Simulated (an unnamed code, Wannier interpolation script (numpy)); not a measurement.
# 1 ML Co on Re(0001), hcp site, 2 substrate layers: anomalous Hall and Nernst conductivities from Wannier functions, part 2 of 2

Aim: the intrinsic anomalous Hall and Nernst conductivities of 1 ML Co on Re(0001), hcp site, 2 substrate layers, and how far they are converged.

unnamed code; PBE, plane waves, spinors with spin–orbit coupling; Wannier interpolation.

So far. Step 2 (The state with spin–orbit coupling): The run ends ferromagnetic, in the typed pattern.

## Step 4: Interpolation on dense meshes

Level of this step: Wannier interpolation of PBE plane-wave DFT on spinors with spin-orbit coupling, norm-conserving fully relativistic potentials; rigid bands, intrinsic parts; majority spin along the axis (Wannier interpolation script (numpy)).

The Berry curvature peaks sharply where spin–orbit coupling splits states near the Fermi energy, so the sum is repeated on finer meshes, and a temperature smooths the occupation step.

A script picks the subspace from the projections, lowers the spread by a short descent, and takes spin and orbital operators from the orthonormalised projections. Pairs of states closer than 0.02 eV are damped in the spin and orbital sums (the key broadening serves the optics alone). Meshes are rounded to multiples of the Wannier mesh, and the results are averaged over the point group, which imposes its zeros and equalities. The tops of the windows are set anew from the energies on the Wannier mesh. The cell holds 18.3 Å along the normal, vacuum included. Logs give S/cm of that cell; tables and results give the sheet's conductance, and components with a current or field along the normal have no meaning. The axis is that of the majority spin, which the programs print as a positive magnetization.

Input file berry.in:

```
seed = w
model = projections
fermi_energy = 4.60705
temperature = 100
threads = 4
electrons = 23
moments = -0.000 -0.000 0.088  0.000 -0.000 0.030  -0.000 0.000 1.574
meshes = 50 50 1  110 110 1  165 165 1
reduce_mesh = true
outer_window = -4.41 42.47
frozen_window = -4.41 6.61
subspace_iterations = 15
spread_steps = 150
start = atomic
broadening = 0.1
plane = -0.5 -0.5 -0.0  1 0 0  0 1 0
plane_points = 61
node_window = 0.2
node_mesh = 10
tight_binding_limit = true
bands_file = bands.tsv
path = 0 0 0  0.49999999 6.8e-09 0  0.33333333 0.33333334 0  0 0 0
check_window = 1.5
```

Run with:

```console
$ python berry.py berry.in
```

What it wrote:

```text
Wannier interpolation of Berry-phase quantities

 bands 206, functions 54, k-points 25 (5 5 1), neighbours 8
 states in the outer window: 156 to 180; frozen: 27 to 34
 subspace: Omega_I = 46.2492 A^2 after 15 iterations; least singular value of the projections 4.96e-02; spread descent 150 steps; share on the trial orbitals 0.9707
 total spread 59.3844 A^2
   n      centre (A)                     spread (A^2)
   1   -0.0353   -0.0155    7.2660     1.0067
   2    0.0350   -0.0162    7.2819     1.0165
   3    1.1586    1.3029    9.7514     1.2922
   4    1.6509    1.1372    8.7504     1.2608
   5   -0.1722   -0.0297    5.7606     1.3329
   6    0.1706   -0.0226    5.7600     1.3326
[...]
sums are averaged over 6 operations of the point group (3 with time reversal)
 Fermi level of the model for 23 electrons at 100 K: 4.5919 eV (-15 meV from the typed one)

 bands on the path within 1.5 eV of the Fermi level: miss against the run's own, r.m.s. 10.1 meV, largest 40 meV (1117 levels)
 model ready after 49 s

 anomalous Hall conductivity at the Fermi level (S/cm)
   mesh            T = 0: yz          zx          xy    |  T: yz          zx          xy       seconds   points summed
   50   50    1          0.0         0.0       122.2  |         0.0         0.0       121.0       9.5      2500
  110  110    1          0.0         0.0       137.8  |         0.0         0.0       279.4       8.9      2300
  165  165    1          0.0         0.0       151.5  |         0.0         0.0       197.2      18.4      4975
 mesh 50 50 1: spin Hall z:xy x:yz y:zx    -107.7       7.3     103.7; orbital    2203.8      -8.1    1069.0; Nernst   0.000   0.000  -1.873
 mesh 110 110 1: spin Hall z:xy x:yz y:zx    -123.7       6.3      73.7; orbital    2236.9      -9.7    1050.7; Nernst   0.000   0.000  -3.986
 mesh 165 165 1: spin Hall z:xy x:yz y:zx    -126.6       6.7      72.1; orbital    2241.0      -9.2    1048.7; Nernst   0.000   0.000  -3.035
 without the off-diagonal position elements, mesh 110 110 1, at T:         0.0         0.0       269.2
 largest part removed by the averaging on the shifted mesh 50 50 1 (noise of model and mesh): ahc 0, shc 34, ohc 51

 at the Fermi level, T = 100 K: states below 23.000, density of states 3.742 /eV a cell
 anomalous Nernst conductivity yz zx xy (A/(m K)):     0.000     0.000    -3.035
 plasma energies xx yy zz (eV):    3.360    3.360    0.000
 spin moment of the model (muB):    0.000    0.000    1.859
 orbital moment about the atoms (muB):   0.0000   0.0000   0.1885
 spin Hall conductivity ((hbar/e) S/cm); rows current, columns field
   x        64.5        0.0        0.0
             0.0      -64.5        6.7
             0.0      -72.1        0.0
   y         0.0      -64.5       -6.7
           -64.5        0.0        0.0
            72.1        0.0        0.0
   z         0.0     -126.6        0.0
           126.6        0.0        0.0
             0.0        0.0        0.0
 orbital (atom-centred) Hall conductivity ((hbar/e) S/cm); rows current, columns field
   x       267.7        0.0        0.0
             0.0     -267.7       -9.2
             0.0    -1048.7        0.0
   y         0.0     -267.7        9.2
          -267.7        0.0        0.0
          1048.7        0.0        0.0
   z         0.0     2241.0        0.0
         -2241.0        0.0        0.0
             0.0        0.0        0.0
 Berry curvature dipole D_ab:   0.0000  -0.0440   0.0000   0.0440   0.0000   0.0000   0.0000   0.0000   0.0000

[...]
curvature map on 61 x 61 points: largest |Omega| x y z (A^2)       19.3       14.9      388.0

 touching points of neighbouring bands within 0.2 eV: 0 found (2 s; the search isn't exhaustive)
    k (fractional)              lower band  E-EF (eV)  Chern number

 done after 107 s
```

Elapsed: 1.8 min, on 4 threads of Arm Neoverse N1, shared host; peak memory 0.67 GiB.

The model follows the run's bands within 1.5 eV of the Fermi energy to 10 meV r.m.s. and 40 meV at worst, inside the 50 and 400 meV that were set as limits.

Wannier model against the run's bands. Electronic bands along the path, in eV, zero at the Fermi level of the self-consistent run; # counts the bands kept:

```csv
point,#20,#21,#22,#23,#24,#25,#26,#27
Γ,-0.94,-0.90,-0.77,-0.71,-0.65,-0.48,-0.47,0.20
M,-0.03,0.06,0.24,0.81,0.89,1.76,2.07,2.47
K,-0.83,-0.76,-0.72,-0.02,0.89,1.03,1.46,2.10
Γ,-0.94,-0.90,-0.77,-0.71,-0.65,-0.48,-0.47,0.20
```

The same for DFT:

```
point    #20    #21    #22    #23    #24    #25    #26   #27
    Γ  -0.94  -0.90  -0.77  -0.71  -0.65  -0.48  -0.47  0.20
    M  -0.04   0.03   0.26   0.82   0.92   1.80   2.09  2.40
    K  -0.85  -0.75  -0.71  -0.05   0.89   1.02   1.43  2.06
    Γ  -0.94  -0.90  -0.77  -0.71  -0.65  -0.48  -0.47  0.20
```

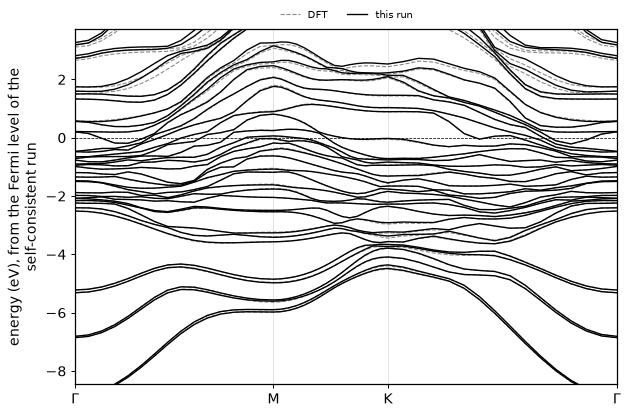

Electronic bands along the path; dashed: DFT.

On the meshes from coarse to fine the Hall conductance at 100 K reads 0.572, 1.321 and 0.933 e²/h. The last step changes it by about 42 %, so the sum is not converged.

On the meshes from coarse to fine the spin Hall component z:xy at 100 K reads -0.509, -0.585 and -0.599 (hbar/e) e²/h. The last step changes it by about 2 %.

T = 100 K, mesh [165, 165, 1]. The anomalous Hall conductivity, xy by shift of the Fermi energy, zero at the neutral filling:

```
shift of the Fermi energy (eV)  anomalous Hall conductivity, xy (e²/h)
                         -1.50                                   -2.71
                         -1.25                                  -0.569
                         -1.00                                   0.689
                         -0.75                                   -3.47
                         -0.50                                  -0.051
                         -0.25                                  -0.911
                          0.00                                   0.933
                          0.25                                   -0.14
                          0.50                                    1.24
                          0.75                                    1.04
                          1.00                                  -0.969
                          1.25                                   -1.46
                          1.50                                   -1.95
```

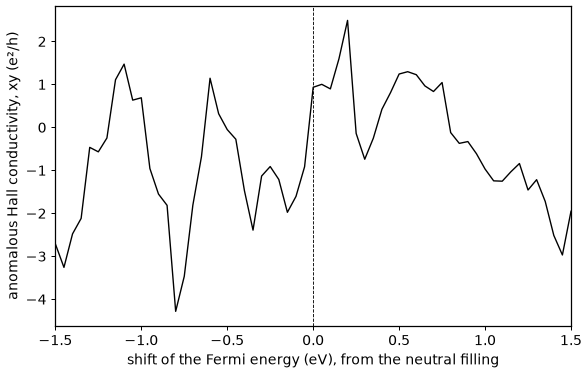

Anomalous Hall conductivity, xy, plotted against shift of the Fermi energy.

T = 100 K, mesh [165, 165, 1]. Spin Hall conductivity, z:xy against shift of the Fermi energy, zero at the neutral filling:

```
shift of the Fermi energy (eV)  spin Hall conductivity, z:xy ((hbar/e) e²/h)
                          -1.4                                        -0.577
                          -1.2                                       -0.0330
                          -1.0                                        -0.398
                          -0.8                                         -1.81
                          -0.6                                        0.0980
                          -0.4                                        -0.131
                          -0.2                                         -1.54
                           0.0                                        -0.599
                           0.2                                         0.871
                           0.4                                         0.027
                           0.6                                       -0.0180
                           0.8                                          0.21
                           1.0                                        -0.241
                           1.2                                         0.103
                           1.4                                          1.10
```

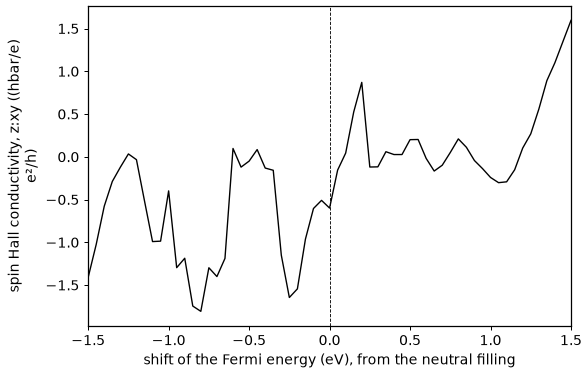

Spin Hall conductivity, z:xy against shift of the Fermi energy.

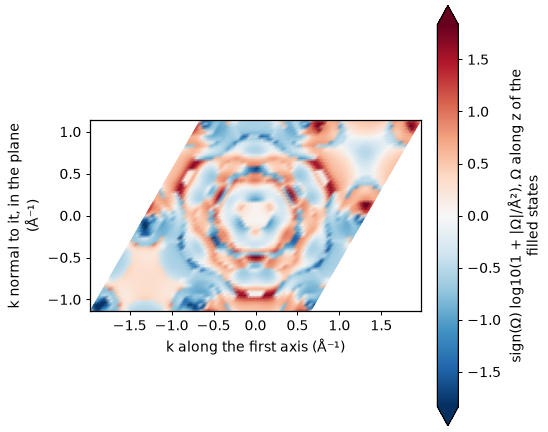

Sign(Ω) log10(1 + |Ω|/Å²), Ω along z of the filled states over k along [1.0, 0.0, 0.0] and k along [0.0, 1.0, 0.0].

## Step 5: A second gauge

The Hall conductivity doesn't hang on the choice of functions if both span the same states, so a second set is a check.

Input file berry.in:

```
seed = w
model = tb_file
fermi_energy = 4.60705
temperature = 100
threads = 4
electrons = 23
moments = -0.000 -0.000 0.088  0.000 -0.000 0.030  -0.000 0.000 1.574
meshes = 50 50 1  110 110 1
all_quantities = false
reduce_mesh = true
bands_file = bands.tsv
path = 0 0 0  0.49999999 6.8e-09 0  0.33333333 0.33333334 0  0 0 0
check_window = 1.5
```

Run with:

```console
$ python berry.py berry.in
```

What it wrote:

```text
Wannier interpolation of Berry-phase quantities

 model read from w_tb: 54 functions, 55 lattice vectors, mesh 5 5 1
 total spread 53.0533 A^2
   n      centre (A)                     spread (A^2)
   1   -0.0006    0.0025    7.1148     0.9965
   2    0.6998    0.4039    7.8668     1.2603
   3    0.5746    1.9287    9.7337     1.1809
   4    2.2510   -0.3005    9.8369     1.1177
   5   -0.0011    0.4758    6.3004     1.3062
   6   -0.0004   -0.0238    5.6822     1.2259
[...]
sums are averaged over 6 operations of the point group (3 with time reversal)
 Fermi level of the model for 23 electrons at 100 K: 4.5856 eV (-21 meV from the typed one)

 bands on the path within 1.5 eV of the Fermi level: miss against the run's own, r.m.s. 11.7 meV, largest 78 meV (1122 levels)
 model ready after 3 s

 anomalous Hall conductivity at the Fermi level (S/cm)
   mesh            T = 0: yz          zx          xy    |  T: yz          zx          xy       seconds   points summed
   50   50    1          0.0         0.0      -134.8  |         0.0         0.0      -154.8       3.7      2500
  110  110    1          0.0         0.0      -224.4  |         0.0         0.0      -117.6       3.5      2300
 largest part removed by the averaging on the shifted mesh 50 50 1 (noise of model and mesh): ahc 1

 at the Fermi level, T = 100 K: states below 22.995, density of states 3.659 /eV a cell
 anomalous Nernst conductivity yz zx xy (A/(m K)):     0.000     0.000    -1.182

[...]
done after 10 s
```

It took 10 s on 4 threads; peak memory 0.22 GiB; 34 s of CPU time.

Numbers from this step:

```yaml
miss_along_the_path_near_the_fermi_energy_r_m_s: 0.01166 eV
total_spread: 53.05 Å²
```

On the same mesh the Hall value goes from 1.32 to -0.556 e²/h, a change of 142 %, on a mesh that isn't converged, so noise and choice aren't told apart. The Nernst value goes from -7.3 to -2.2 nA/K.

## Step 6: Summary of results

```yaml
state: ferromagnetic
anomalous_hall_conductivity_at_100_k_sigma_xy: 0.933 e²/h
anomalous_nernst_conductivity_at_100_k: -5.6 nA/K, in doubt
spin_hall_conductivity_z_xy_spin_current_field_at_100_k: -0.599 (hbar/e) e²/h
wannier_functions: 54, miss along the path 10 meV r.m.s. near the Fermi energy
```

**Reading.** At 100 K the intrinsic Hall conductivity of the sheet is 0.933 e²/h (in doubt, see below). The spin Hall conductivity z:xy is -0.599 (hbar/e) e²/h. Within ±1.0 eV this spin Hall component is largest in size, about -1.8, with the Fermi energy shifted by -0.80 eV, and it changes sign in that range; away from zero shift the mesh wasn't checked. Two sets of Wannier functions give Hall values 142 % apart on the same mesh. In doubt: the Hall value (not converged in the mesh) and the Nernst value (not converged in the mesh). A shift of the Fermi energy by ±0.1 eV moves the largest component between -1.61 and 1.00 e²/h, so doping, disorder or another functional can change it much. The curvature is concentrated in small spots (up to 388 Å² on the map), which is why the sums need dense meshes. In the results only the spin Hall component with the spin along the moments is given; where spin–orbit splittings are small, it also hangs on the damping of close pairs (0.02 eV here). Only the intrinsic part is computed; wherever there are carriers, scattering adds side-jump and skew parts of either sign. The typed magnetic state was kept; it was not shown to be the lowest, and a real sample may order otherwise. The atoms were not relaxed.

[Logs and program files are shortened in this print: banners, set-up blocks, solver, clock and traceback lines can be left out without a mark of their own.]

[Logs are printed without paths, hosts, clocks, repeated set-up lines and the standing remarks that a program may print on its own settings, such as how far it seeks lower states.]

[Hosts, paths, dates, database ids (printed as entryN), source tags and the programs' standing remarks are cut or masked in the printed files.]

[Where a cell is said to come from a database of computed structures, the database is the Materials Project.]

[Lattice constants of own cells that a recipe calls measured were typed without a cited source.]
